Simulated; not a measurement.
# Simulated STM of Au(111)-(2x2)-Sb surface alloy, part 3 of 3

What would an STM show on Au(111)-(2x2)-Sb surface alloy at several biases?

Plane-wave DFT, LDA, built-in PAW (the session's first sound run).

So far, work function, upper face (eV): step 2 (relaxation) 4.98; step 3 (band densities for the images) 4.99.

## 5. The same run with other settings

Level of this step: plane-wave DFT, LDA, built-in PAW; Tersoff-Hamann images.

An input spoilt on purpose, to show how the run answers: it repeats the earlier run that gave the images with efield.ramp_position from 0.97 to 0.467, and scf.max_iter set to 100; its output block differs too.

input.yaml

```yaml
crystal:
  lattice:
    - [5.7699913345, 0.0, 0.0]
    - [2.8849956672, 4.9969590753, 0.0]
    - [0.0, 0.0, 24.4147672949]
  atoms:
    - { symbol: Au, position: [0.0, 0.0, 0.3481499495] }
    - { symbol: Au, position: [0.0, 0.5, 0.3481499495] }
    - { symbol: Au, position: [0.5, 0.0, 0.3481499495] }
    - { symbol: Au, position: [0.5, 0.5, 0.3481499495] }
    - { symbol: Au, position: [0.1666666667, 0.1666666667, 0.4446320936] }
    - { symbol: Au, position: [0.1666666667, 0.6666666667, 0.4446320936] }
    - { symbol: Au, position: [0.6666666667, 0.1666666667, 0.4446320936] }
    - { symbol: Au, position: [0.6666666667, 0.6666666667, 0.4446320936] }
    - { symbol: Au, position: [0.3350902015, 0.3350902015, 0.5393183356] }
    - { symbol: Au, position: [0.3350902015, 0.829819597, 0.5393183356] }
    - { symbol: Au, position: [0.829819597, 0.3350902015, 0.5393183356] }
    - { symbol: Au, position: [0.8333333333, 0.8333333333, 0.5387951872] }
    - { symbol: Au, position: [-0.0003726047, -0.0003726047, 0.6346609784] }
    - { symbol: Au, position: [-0.0003726047, 0.5007452094, 0.6346609784] }
    - { symbol: Au, position: [0.5007452094, -0.0003726047, 0.6346609784] }
    - { symbol: Sb, position: [0.5, 0.5, 0.6468422775] }
kpoints:
  mp_grid: { grid: [12, 12, 1] }
hamiltonian:
  xc: lda
scf:
  occupations: { method: fermi_dirac, width: 0.05 }
  convergence: { dr2_threshold: 1.0e-09 }
  n_extra_bands: 31
  max_iter: 100
efield:
  axis: 3
  dipole_correction: true
  ramp_position: 0.467
  ramp_width: 0.06
output:
  band_densities: [{ e_range: [-0.7, 0] }, { e_range: [0, 0.7] }]
  write_potential: true
  write_density: true
  volumetric_format: npy
```

Launch:

```
> dft run input.yaml --threads 4 --pin off --max-ram 12288MiB --backend cpu --events-out ev --progress --plain --runs-dir out
```

Numbers of over 12 decimals in the logs are rounded to 6 here.

What it wrote:

```text
scf.n_extra_bands = 31 over 150 filled bands (N_el = 300.0): the run solves 181 bands
Engine: dft, aarch64-unknown-linux-gnu
Pseudopotentials: kind: paw
Pseudopotential: Au, paw, valence charge 19, recommended cutoff 420 eV (normal), Au.paw
Pseudopotential: Sb, paw, valence charge 15, recommended cutoff 420 eV (normal), Sb.paw
Functional definition: SPW92
  exchange = slater_x
  correlation = pw_c
Crystal: 16 atoms, lattice volume = 703.937 Å³
Basis set: ecut = 420 eV, 13821 PW (Γ)
Bands: 181, of which v1, the nominal top of the filled ones, is band 150 counted from 1 (149 counted from 0)
Symmetry: 6 space group operations
Space group: P3m1 (ITA 156), of the structure as read, at distance tolerance 8.9e-5 Å
k-points: 19 of 144 (time reversal used)
Non-local potential: Au, projectors of the file, l = 0: 3, l = 1: 2, l = 2: 2, l = 3: 1
Non-local potential: Sb, projectors of the file, l = 0: 2, l = 1: 2, l = 2: 2, l = 3: 2
PAW form: soft (Blöchl's): semilocal exchange-correlation on the pseudo side does not see the compensation charge
PAW frozen core: Au, regenerated for the run's functional, and the local potential with it (the file was generated under x = pbe(κ = 0.804, μ = 0.219515), c = pbe(β = 0.066725))
PAW frozen core: Sb, regenerated for the run's functional, and the local potential with it (the file was generated under x = pbe(κ = 0.804, μ = 0.219515), c = pbe(β = 0.066725))
PAW one-centre angular grid: Au, 590 points (default); XC on 64 Gauss nodes
PAW one-centre angular grid: Sb, 590 points (default); XC on 64 Gauss nodes
Initial density: superposition of atomic densities (neutral atoms: chi_scale 0, normalization atom), corrected by the library's trained network
Initial wavefunctions: pseudopotential atomic-orbital guess
Functional: x = slater, c = lda
SCF iter   1: F=—  HF=-233818.449346 eV  |F-HF|=—  |Δ(HF+E_count)|=         —  Δρ=1.22e0  dr2=1.78e5  ethr=1.77e-3  p=-56.216 e·Å  D=-1.45e1 V/Å  ΔV_dip=352.81 eV  dr2_dipole=1.19e6  V_vac-E_F(+/−)=244.48/-70.35 eV  ⟨swp⟩=67.6  Hψ=95087  notcnv=18  defer=502
efield: sawtooth ramp at fractional position 0.4670 (set: `efield.ramp_position`, or a place that a band, a saddle search or an elastic batch's reference lends), width 0.0600; the density the first Hamiltonian is built on has a dipole p = -56.216 e·Å; the dipole correction subtracts the counter field D = -1.45e1 V/Å, which shifts the + side's vacuum level by +352.81 eV against the − side's; the planar-averaged density in the ramp window peaks in size at 2.4e0 e/Å³
preconditioner: auto → LDOS  [metal: Δε(μ)=0.029 eV  Ē_g=30.112 eV  σ=0.050 eV  W_gap=0.15  n_scr=150 (ndim 8)  ℏωp=14.7 eV  f_vac=0.565  D(μ)=9.23/eV (n_scr^D=52)  β→1.0]
SCF iter   2: F=—  HF=-2853766.022455 eV  |F-HF|=—  |Δ(HF+E_count)|=    2.62e6  Δρ=2.98e0  dr2=6.15e5  ethr=1.77e-3  p=2097.503 e·Å  D=5.39e2 V/Å  ΔV_dip=-13163.86 eV  dr2_dipole=3.41e6  V_vac-E_F(+/−)=-621.60/12393.94 eV  ⟨swp⟩=46.0  Hψ=217813  notcnv=2950  defer=489  recentre
SCF iter   3: F=—  HF=-951021.709577 eV  |F-HF|=—  |Δ(HF+E_count)|=    1.90e6  Δρ=1.54e0  dr2=2.58e5  ethr=1.77e-3  p=753.425 e·Å  D=1.94e2 V/Å  ΔV_dip=-4728.47 eV  dr2_dipole=1.87e6  V_vac-E_F(+/−)=-115.09/4598.26 eV  ⟨swp⟩=46.0  Hψ=154107  notcnv=2779  defer=579
SCF iter   4: F=—  HF=-535880.030070 eV  |F-HF|=—  |Δ(HF+E_count)|=    4.15e5  Δρ=1.24e0  dr2=2.27e5  ethr=1.77e-3  p=365.734 e·Å  D=9.40e1 V/Å  ΔV_dip=-2295.34 eV  dr2_dipole=1.40e6  V_vac-E_F(+/−)=-58.46/2246.18 eV  ⟨swp⟩=46.0  Hψ=115364  notcnv=1058  defer=550
WARN: SCF iteration 4: the Harris–Foulkes energy stands at -5.3588e5 eV, against -233818.4493 eV at iteration 1 (that of least residual so far), and has stood under the runaway watch's bar for 3 iterations running; the SCF is not ended for it (`scf.max_iter` in the input reference has the rule and what to try)
SCF iter   5: F=—  HF=-289307.413467 eV  |F-HF|=—  |Δ(HF+E_count)|=    2.47e5  Δρ=1.20e0  dr2=2.75e5  ethr=1.77e-3  p=104.582 e·Å  D=2.69e1 V/Å  ΔV_dip=-656.35 eV  dr2_dipole=9.97e5  V_vac-E_F(+/−)=-16.34/666.51 eV  ⟨swp⟩=46.0  Hψ=108165  notcnv=98  defer=536
SCF iter   6: F=—  HF=-244219.986379 eV  |F-HF|=—  |Δ(HF+E_count)|=    4.51e4  Δρ=1.15e0  dr2=2.82e5  ethr=1.77e-3  p=55.510 e·Å  D=1.43e1 V/Å  ΔV_dip=-348.38 eV  dr2_dipole=8.92e5  V_vac-E_F(+/−)=-3.49/368.41 eV  ⟨swp⟩=44.5  Hψ=65823  notcnv=26  defer=516
SCF iter   7: F=—  HF=-213775.628135 eV  |F-HF|=—  |Δ(HF+E_count)|=    3.04e4  Δρ=9.26e-1  dr2=2.21e5  ethr=1.77e-3  p=14.827 e·Å  D=3.81e0 V/Å  ΔV_dip=-93.05 eV  dr2_dipole=3.12e5  V_vac-E_F(+/−)=25.63/141.89 eV  ⟨swp⟩=46.0  Hψ=135241  notcnv=46  defer=498
SCF iter   8: F=—  HF=-293372.941726 eV  |F-HF|=—  |Δ(HF+E_count)|=    7.96e4  Δρ=1.26e0  dr2=2.61e5  ethr=1.77e-3  p=109.220 e·Å  D=2.81e1 V/Å  ΔV_dip=-685.46 eV  dr2_dipole=1.03e6  V_vac-E_F(+/−)=-26.00/682.78 eV  ⟨swp⟩=46.0  Hψ=117933  notcnv=117  defer=464  recentre
```

It took 10 min on 4 threads of Arm Neoverse V2, shared host; peak memory 3.3 GiB.

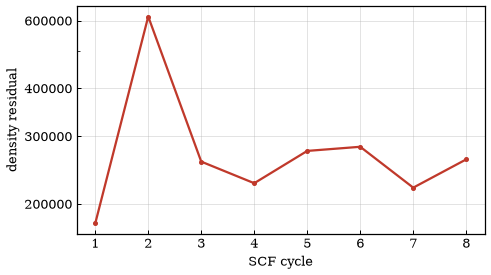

Residual by cycle in this run.

The run was cut off at its time limit.

After 8 cycles the residual stands at 2.6e5.

The fault put into the input: the ramp among the atoms.

## 6. Summary of results

| Quantity | Value |
| --- | --- |
| work function | 4.99 eV |
| filled states, sample bias -0.2 V, setpoint the mean density at 3 Å | corrugation 0.99 Å, highest over Sb |
| filled states, sample bias -0.2 V, setpoint the mean density at 5 Å | corrugation 0.49 Å, highest over Sb |
| filled states, sample bias -0.7 V, setpoint the mean density at 3 Å | corrugation 0.68 Å, highest over Sb |
| filled states, sample bias -0.7 V, setpoint the mean density at 5 Å | corrugation 0.36 Å, highest over Sb |
| filled states, sample bias -1.5 V, setpoint the mean density at 3 Å | corrugation 0.51 Å, highest over Sb |
| filled states, sample bias -1.5 V, setpoint the mean density at 5 Å | corrugation 0.25 Å, highest over Sb |
| empty states, sample bias +0.2 V, setpoint the mean density at 3 Å | corrugation 0.24 Å, highest 1.6 Å off the nearest upper atom (Au) |
| empty states, sample bias +0.2 V, setpoint the mean density at 5 Å | corrugation 0.17 Å, highest over Sb |
| empty states, sample bias +0.7 V, setpoint the mean density at 3 Å | corrugation 0.44 Å, highest over Sb |
| empty states, sample bias +0.7 V, setpoint the mean density at 5 Å | corrugation 0.21 Å, highest over Sb |
| empty states, sample bias +1.5 V, setpoint the mean density at 3 Å | corrugation 0.59 Å, highest over Sb |
| empty states, sample bias +1.5 V, setpoint the mean density at 5 Å | corrugation 0.34 Å, highest over Sb |

**Reading.** The bright spots lie over Sb in the filled states and over a site between the upper atoms or, by bias and height, over Sb in the empty states, with corrugations from 0.17 to 0.99 Å. Between 3 and 5 Å the density falls as exp(−2κz) with κ from 1.13 to 1.29 Å⁻¹, so the current drops by a factor of 9.6 to 13 per ångström. The Tersoff-Hamann model takes an s-wave tip and leaves out forces between tip and sample. The in-plane cell was held at the value typed in, not relaxed. Spin-orbit coupling is left out, which matters for the bands of elements this heavy.

[Logs are printed without paths, hosts, clocks, repeated set-up lines and the standing remarks that a program may print on its own settings, such as how far it seeks lower states.]

[Hosts, paths, dates, database ids (printed as entryN), source tags and the programs' standing remarks are cut or masked in the printed files.]
